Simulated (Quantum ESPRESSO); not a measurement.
# Dipole at the next field: 1T-BiSCl, 1 layer

Method. Quantum ESPRESSO 7.5, vdW-DF-cx, GBRV ultrasoft, PBE files; sawtooth field along the normal with dipole correction, ions clamped, threshold 1e-9 Ry; cell area 14.379 Å².

| field (V/Å) | dipole (e Å a cell) |
| --- | --- |
| 0 | 0.02296 |
| 0.1 | 0.05979 |
| 0.2 | 0.09662 |

**Question.** What is the dipole at 0.3 V/Å, and what electrostatic thickness 4πα/A follows from the rows?

**Worked estimate.** The slope is (0.09662 − (0.02296))/0.2 = 0.3683 e Å²/V, so 4πα/A = 180.95 × 0.3683/14.379 = 4.63 Å. Linear response gives p = 0.02296 + 0.3683 × (0.3) = 0.13345 e Å; a parabola through the three rows gives 0.13345.

**The withheld run.** p = 0.13347 e Å. The line misses by 0.0 % of the induced dipole and the parabola by 0.0 %. The response is linear over this range.

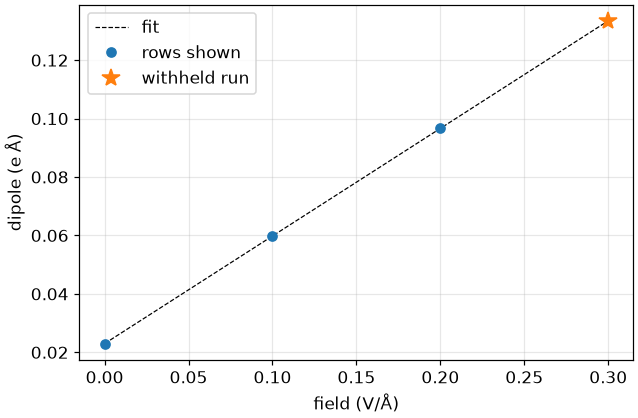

The rows shown, the fit and the withheld run.

**Limits.** Electrons alone respond; local and semilocal functionals tend to overscreen.

Wall times in the study that this comes from, which may hold more runs than are used here (Quantum ESPRESSO's pw.x, SCF, vdW-DF-cx, BiSCl, 3 atoms, k-mesh 12×12×1, cutoff 40 Ry): 4 runs, 64 to 72 s each, on 4 MPI ranks of Arm Neoverse V2, shared host.
